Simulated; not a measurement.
# FeRuS4: levels at named points

Aim: the gap, band edges and levels at named points of FeRuS4.

Computed with an electronic-structure code (DFT PBEsol, scalar-relativistic, plane waves, PAW, unless a step's input says otherwise).

That is the level of the relaxation; later steps name their own.

## Step 1: The system as given

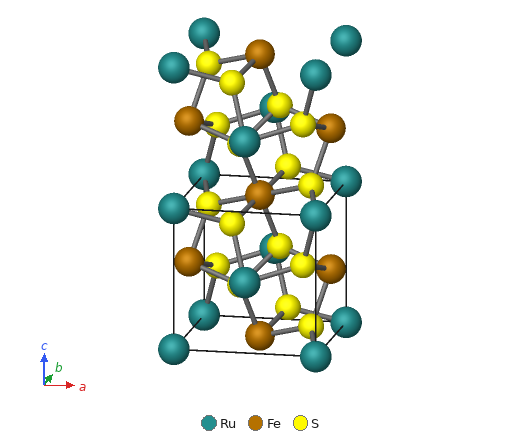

The starting structure, seen slightly off an axis (ruthenium teal, iron orange, sulfur yellow). 1×1×2 cells are drawn. Atoms on the faces are drawn again on the opposite ones.

Coordinates:

```
CELL_PARAMETERS angstrom
5.51420 0.00000 0.00000
0.00000 5.51420 0.00000
0.00000 0.00000 5.51420
ATOMIC_POSITIONS crystal
Ru 0.00000 0.00000 0.00000
Ru 0.50000 0.00000 0.50000
Fe 0.50000 0.50000 0.00000
Fe 0.00000 0.50000 0.50000
S 0.38482 0.38482 0.38482
S 0.11518 0.61518 0.88482
S 0.88482 0.11518 0.61518
S 0.61518 0.88482 0.11518
S 0.61518 0.61518 0.61518
S 0.88482 0.38482 0.11518
S 0.11518 0.88482 0.38482
S 0.38482 0.11518 0.88482
```

## Step 2: Probe: one point at the start

input.yaml

```yaml
crystal:
  lattice:
    - [5.5142, 0.0, 0.0]
    - [0.0, 5.5142, 0.0]
    - [0.0, 0.0, 5.5142]
  atoms:
    - { symbol: Ru, position: [0.0, 0.0, 0.0] }
    - { symbol: Ru, position: [0.5, 0.0, 0.5] }
    - { symbol: Fe, position: [0.5, 0.5, 0.0] }
    - { symbol: Fe, position: [0.0, 0.5, 0.5] }
    - { symbol: S, position: [0.38482, 0.38482, 0.38482] }
    - { symbol: S, position: [0.11518, 0.61518, 0.88482] }
    - { symbol: S, position: [0.88482, 0.11518, 0.61518] }
    - { symbol: S, position: [0.61518, 0.88482, 0.11518] }
    - { symbol: S, position: [0.61518, 0.61518, 0.61518] }
    - { symbol: S, position: [0.88482, 0.38482, 0.11518] }
    - { symbol: S, position: [0.11518, 0.88482, 0.38482] }
    - { symbol: S, position: [0.38482, 0.11518, 0.88482] }
basis:
  ecutwfc: 420
kpoints:
  mp_grid: { grid: [4, 4, 4] }
hamiltonian:
  xc: pbesol
scf:
  occupations: { method: gaussian, width: 0.1 }
output:
  forces: true
  stress: true
  eigenvalues: true
```

Command:

```bash
dft run input.yaml --threads 4 --pin off --max-ram 10240MiB --backend cpu --events-out ev --progress --plain --runs-dir out
```

What it wrote, shortened:

```text
[...]
SCF converged after 7 iterations
Free energy (F): -27617.858168 eV
[...]
E sigma→0 (E₀):  -27617.857656 eV
Entropy (-TS):   -0.001023 eV (-0.085 meV/atom)
Fermi energy:    13.347773 eV
[...]
--- Forces (eV/Å), atoms counted from 1 ---
  atom   1  Ru     0.00000000     0.00000000     0.00000000
  atom   2  Ru     0.00000000    -0.00000000     0.00000000
  atom   3  Fe     0.00000000     0.00000000     0.00000000
  atom   4  Fe     0.00000000     0.00000000     0.00000000
  atom   5  S     -0.47399420     0.76041024    -0.50491554
  atom   6  S      0.47399420    -0.76041024    -0.50491554
  atom   7  S      0.42818236     0.80155557    -0.46330013
  atom   8  S     -0.42818236    -0.80155557    -0.46330013
[...]
--- Stress (GPa, compression-positive) ---
       -3.534133      -0.675657       0.000000
       -0.675659      -3.594540       0.000000
        0.000000       0.000000      -3.496321
  P = ⅓ Tr σ = -3.5417 GPa (-35.417 kbar)
--- Band table (eV; the first three rows and the last of 30) ---
[...]
```

Wall time 8.2 s (4 threads of Intel Xeon at 2.70GHz, shared host); peak memory 0.77 GiB.

The probe gives pressure -3.5 GPa, largest force 1.03 eV/Å, gap on this mesh 0.21 eV. With stress or forces this large, a rough relaxation on a coarse mesh goes ahead of the careful one.

[end of part 1 of 4]
